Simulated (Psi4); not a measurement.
# C2HO (ethynyloxy radical): UMP2/cc-pVTZ

Aim: the energy change on altering one bond length of C2HO (ethynyloxy radical) at UMP2/cc-pVTZ, from 2 runs. 

The results are computed with Psi4 1.11.

1 further run of the same task is left out (set aside as unsound or not needed).

## (1) The structure to begin with

C2HO: 4 atoms, total charge 0, spin state doublet. As SMILES, `C#C[O]`. The coordinates come from a PBE0-D4/def2-TZVP relaxation.

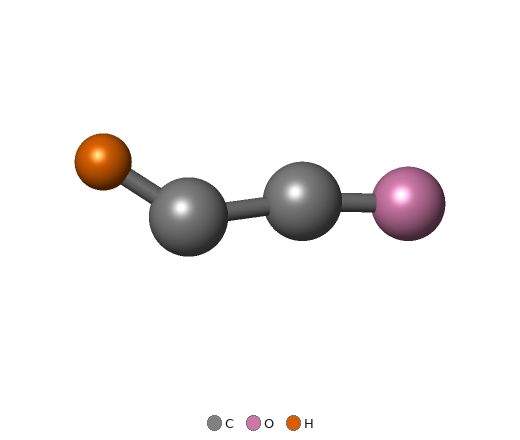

The structure, seen from a chosen angle (carbon grey, oxygen pink, hydrogen orange).

## (2) The energy at UMP2/cc-pVTZ

c2ho_ase.py

```python
import numpy as np
from ase.calculators.psi4 import Psi4
from ase import Atoms

mol = Atoms(['C', 'C', 'O', 'H'], positions=[
    [-0.562500, 0.217400, -0.417800],
    [0.342300, -0.396600, 0.262400],
    [1.068800, -1.106500, 0.836800],
    [-0.793100, 1.225500, -0.701600],
])
calc = Psi4(atoms=mol, method='mp2', basis='cc-pVTZ', memory='1600MB', num_threads=1, charge=0, multiplicity=2, label='c2ho', reference='uhf')
calc.psi4.set_options({'puream': True, 'e_convergence': 1e-09, 'd_convergence': 1e-08, 'scf_type': 'pk', 'num_frozen_docc': 3, 'mp2_type': 'conv', 'maxiter': 100})
mol.calc = calc

print(f'energy: {mol.get_potential_energy():.6f} eV')
```

Started as:

```
$ python c2ho_ase.py
```

c2ho.dat:

```text
[...]
  Running in c1 symmetry.
[...]
  Nuclear repulsion =   52.604309608544852
[...]
  Multiplicity = 2
[...]
  Nalpha       = 11
  Nbeta        = 10
[...]
    Number of basis functions: 104
[...]
   @UHF iter   1:  -151.09084733474339   -9.12568e-01   3.05664e-03 ADIIS/DIIS
[...]
   @UHF iter  19:  -151.14059489635235   -1.14539e-11   7.84540e-09 DIIS
[...]
   @S^2 Observed:                8.115598635E-01
[...]
    Orbital Energies [Eh]
    ---------------------
    Alpha Occupied:
       1A    -20.652963     2A    -11.377963     3A    -11.278846
       4A     -1.499021     5A     -1.079505     6A     -0.775597
       7A     -0.710189     8A     -0.684465     9A     -0.645456
      10A     -0.440871    11A     -0.412745
    Alpha Virtual:
      12A      0.146666    13A      0.172006    14A      0.195034
      15A      0.248312    16A      0.345182    17A      0.394099
      18A      0.431333    19A      0.466737    20A      0.499739
      21A      0.513425    22A      0.546369    23A      0.640094
      24A      0.690101    25A      0.691503    26A      0.736490
[...]
  @UHF Final Energy:  -151.14059489635235
   => Energetics <=
    Nuclear Repulsion Energy =             52.6043096085448525
    One-Electron Energy =                -309.1409676484323654
    Two-Electron Energy =                 105.3960631435351729
    Total Energy =                       -151.1405948963523542
  UHF NO Occupations:
  HONO-2 :    9  A 1.9922806
  HONO-1 :   10  A 1.9793559
[...]
 Multipole Moments:
 ------------------------------------------------------------------------------------
     Multipole            Electronic (a.u.)      Nuclear  (a.u.)        Total (a.u.)
 ------------------------------------------------------------------------------------
 L = 1.  Multiply by 2.5417464519 to convert [e a0] to [Debye]
 Dipole X            :          0.9451420           -1.0521430           -0.1070010
 Dipole Y            :         -0.8694376            1.5713089            0.7018713
 Dipole Z            :          0.7400639           -0.9021909           -0.1621270
 Magnitude           :                                                    0.7282566
[...]
	SCS-MP2 Total Energy (a.u.)        :  -151.62997924671652
	SOS-MP2 Total Energy (a.u.)        :  -151.58677634448333
	SCSN-MP2 Total Energy (a.u.)       :  -151.36870622014357
[...]
	SOS-PI-MP2 Total Energy (a.u.)     :  -151.66113991917183
[...]
	MP2 Total Energy (a.u.)            :  -151.64202147649439
[...]
```

Standard output:

```text
energy: -4126.389584 eV
```

Wall time 14 s (1 thread of AMD EPYC 7R43 (Zen 3), shared host); peak memory 0.69 GiB.

## (3) The distorted shape

calc.py

```python
import psi4

psi4.set_memory(1600000000)
psi4.set_num_threads(1)
psi4.core.set_output_file('c2ho.out', False)

molecule = psi4.geometry("""
0 2
C     -0.780455     0.430375    -0.590124
C      0.124345    -0.183625     0.090076
O      1.068800    -1.106500     0.836800
H     -1.011055     1.438475    -0.873924
symmetry c1
""")

psi4.set_options({
    'basis': 'cc-pVTZ',
    'reference': 'uhf',
    'puream': True,
    'e_convergence': 1e-09,
    'd_convergence': 1e-08,
    'scf_type': 'pk',
    'num_frozen_docc': 3,
    'mp2_type': 'conv',
    'maxiter': 100,
})

result, w = psi4.energy('mp2', return_wfn=True)
print(f'total energy {result:.8f} hartree = {result * 27.211386:.5f} eV')
for k, v in sorted(psi4.core.scalar_variables().items()):
    print(f'{k:45s} {v:18.10f}')
```

Started as:

```
$ python calc.py
```

c2ho.out:

```text
[...]
  Running in c1 symmetry.
[...]
  Nuclear repulsion =   46.166846053474181
[...]
  Multiplicity = 2
[...]
  Nalpha       = 11
  Nbeta        = 10
[...]
    Number of basis functions: 104
[...]
   @UHF iter   1:  -150.93286660905486   -1.36386e+00   3.57484e-03 DIIS/ADIIS
[...]
   @UHF iter  25:  -151.05153942576729   -7.56017e-12   5.67327e-09 DIIS
[...]
   @S^2 Observed:                1.389200335E+00
[...]
    Orbital Energies [Eh]
    ---------------------
    Alpha Occupied:
       1A    -20.705647     2A    -11.321511     3A    -11.295454
       4A     -1.404900     5A     -1.049311     6A     -0.746147
       7A     -0.695561     8A     -0.671644     9A     -0.602750
      10A     -0.462402    11A     -0.445959
    Alpha Virtual:
      12A      0.139576    13A      0.159428    14A      0.183576
      15A      0.218327    16A      0.319692    17A      0.414943
      18A      0.419700    19A      0.449847    20A      0.502011
      21A      0.547573    22A      0.554458    23A      0.638603
      24A      0.663777    25A      0.715402    26A      0.749737
[...]
  @UHF Final Energy:  -151.05153942576729
   => Energetics <=
    Nuclear Repulsion Energy =             46.1668460534741811
    One-Electron Energy =                -296.6370039109658592
    Two-Electron Energy =                  99.4186184317243828
    Total Energy =                       -151.0515394257672881
  UHF NO Occupations:
  HONO-2 :    9  A 1.8601478
  HONO-1 :   10  A 1.8205153
[...]
 Multipole Moments:
 ------------------------------------------------------------------------------------
     Multipole            Electronic (a.u.)      Nuclear  (a.u.)        Total (a.u.)
 ------------------------------------------------------------------------------------
 L = 1.  Multiply by 2.5417464519 to convert [e a0] to [Debye]
 Dipole X            :          0.9015768           -1.1312107           -0.2296338
 Dipole Y            :         -1.1060748            1.6485699            0.5424951
 Dipole Z            :          0.7418989           -0.9647049           -0.2228061
 Magnitude           :                                                    0.6298216
[...]
	SCS-MP2 Total Energy (a.u.)        :  -151.49576346511228
	SOS-MP2 Total Energy (a.u.)        :  -151.49009533449697
	SCSN-MP2 Total Energy (a.u.)       :  -151.25958832450024
[...]
	SOS-PI-MP2 Total Energy (a.u.)     :  -151.52383040439926
[...]
	MP2 Total Energy (a.u.)            :  -151.50709972634294
[...]
```

Standard output:

```text
total energy -151.50709973 hartree = -4122.71817 eV
CURRENT CORRELATION ENERGY                         -0.4555603006
CURRENT ENERGY                                   -151.5070997263
CURRENT REFERENCE ENERGY                         -151.0515394258
DD SOLVATION ENERGY                                 0.0000000000
HF KINETIC ENERGY                                 150.4070125337
HF POTENTIAL ENERGY                              -301.4585519595
HF TOTAL ENERGY                                  -151.0515394258
HF VIRIAL RATIO                                     2.0042852184
MP2 CORRELATION ENERGY                             -0.4555603006
MP2 DOUBLES ENERGY                                 -0.4555603006
MP2 OPPOSITE-SPIN CORRELATION ENERGY               -0.3373506990
MP2 SAME-SPIN CORRELATION ENERGY                   -0.1182096016
MP2 SINGLES ENERGY                                  0.0000000000
MP2 TOTAL ENERGY                                 -151.5070997263
NUCLEAR REPULSION ENERGY                           46.1668460535
ONE-ELECTRON ENERGY                              -296.6370039110
PCM POLARIZATION ENERGY                             0.0000000000
PE ENERGY                                           0.0000000000
SCF ITERATION ENERGY                             -151.0515394258
SCF ITERATIONS                                     25.0000000000
SCF TOTAL ENERGY                                 -151.0515394258
SCS(N)-MP2 CORRELATION ENERGY                      -0.2080488987
SCS(N)-MP2 TOTAL ENERGY                          -151.2595883245
SCS-MP2 CORRELATION ENERGY                         -0.4442240393
SCS-MP2 TOTAL ENERGY                             -151.4957634651
SCS-MP2-VDW CORRELATION ENERGY                     -0.4909136955
SCS-MP2-VDW TOTAL ENERGY                         -151.5424531213
SOS-MP2 CORRELATION ENERGY                         -0.4385559087
SOS-MP2 TOTAL ENERGY                             -151.4900953345
SOS-PI-MP2 CORRELATION ENERGY                      -0.4722909786
SOS-PI-MP2 TOTAL ENERGY                          -151.5238304044
TWO-ELECTRON ENERGY                                99.4186184317
```

Run time: 15 s. Hardware: 1 thread of AMD EPYC 7R43 (Zen 3), shared host; peak memory 0.67 GiB.

## (4) What came out

Level: UMP2/cc-pVTZ, 3 core orbitals frozen.

```
                                                                   quantity          value
                                                  first shape: total energy  -151.64202 Eh
    first shape: HOMO energy (Hartree–Fock orbitals) (highest over α and β)      -10.14 eV
     first shape: LUMO energy (Hartree–Fock orbitals) (lowest over α and β)        0.53 eV
                   first shape: correlation energy (3 core orbitals frozen)     -501.4 mEh
                             first shape: ⟨S²⟩ of the reference determinant          0.812
                                              distorted shape: total energy  -151.50710 Eh
distorted shape: HOMO energy (Hartree–Fock orbitals) (highest over α and β)      -11.22 eV
 distorted shape: LUMO energy (Hartree–Fock orbitals) (lowest over α and β)        1.44 eV
               distorted shape: correlation energy (3 core orbitals frozen)     -455.6 mEh
                         distorted shape: ⟨S²⟩ of the reference determinant          1.389
          energy change with the C2–O3 bond stretched from 1.167 to 1.517 Å       3.671 eV
```

In words: With the C2–O3 bond stretched from 1.167 to 1.517 Å the energy rises by 3.67 eV (354 kJ/mol). The first shape isn't relaxed at this level, so the change isn't measured from a minimum. ⟨S²⟩ (distorted shape) is 1.39 where a pure doublet has 0.75: the reference is spin-contaminated.
